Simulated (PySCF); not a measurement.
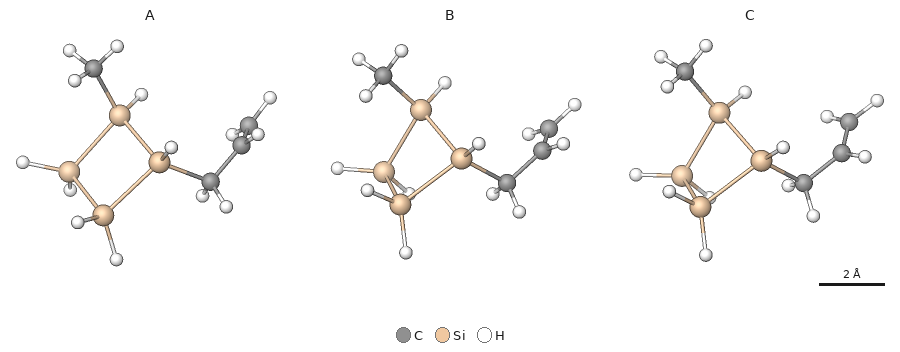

3 geometries from one relaxation of C4H14Si4, in shuffled order. The picture is a ball-and-stick view, seen at a tilt.

The start comes from GFN2-xTB. Its atoms were then displaced at random by about 0.01 Å.

Method: PBE0-D3(BJ)/def2-SVP geometry optimisation, gas phase (PySCF). 

### Put them in the order of the run, from the start to the converged end.

A, C, B. They are steps 0, 8, 16, at +7.29 kcal/mol, +1.06 kcal/mol relative to the last. Over 16 geometry steps the energy falls by 7.29 kcal/mol. The atom that moves furthest after the best rigid fit is an H atom (1.21 Å). Largest moves by element: H 1.21 Å, Si 0.50 Å, C 0.48 Å. Near-neighbour distances that change, for instance: C–H 1.060 → 1.095 Å, C–Si 1.879 → 1.911 Å, Si–Si 2.393 → 2.361 Å, H–Si 1.468 → 1.499 Å. Among the angles between lasting bonds that change: C–Si–H 104.2° → 111.3°, H–Si–H 103.0° → 109.1°, Si–Si–H 114.9° → 108.9°. Among other motions, torsion angles change about Si–Si by about 25°, Si–Si by about 25°, Si–Si by about 25°. The run took 7.7 min on 1 thread of Arm Neoverse V1 (shared host).
